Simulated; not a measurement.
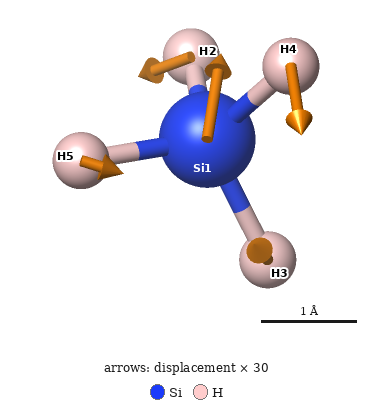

This is a relaxation of SiH₄. The starting structure is drawn; orange arrows show the displacements, magnified 30 times. The two geometries are superimposed by the best rigid fit.

The picture is a ball-and-stick view, seen at a tilt.

It is one of the separated products of a reaction.

Method: RKS PBE0-D4/def2-TZVP. Set-up: force threshold 0.005 eV/Å; at most 200 steps.

### Describe the change and its energy.

The energy falls by 1.82 kJ/mol in 3 accepted moves (4 points after the start). The largest force component goes from 0.59 to 0.0004 eV/Å. The line search rejected the trial step at point 2 of the run, counted from 0. Si1 moves most after the best rigid fit: 0.038 Å. By element the largest moves are Si 0.038 Å, H 0.034 Å. Near-neighbour distances that change, for instance: Si1–H2 1.508 → 1.485 Å, Si1–H3 1.479 → 1.485 Å. Bond angles that change, for instance: H2–Si1–H4 105.3° → 109.5°, H3–Si1–H5 112.1° → 109.5°. The run took of the order of 4 core-seconds on a shared host.
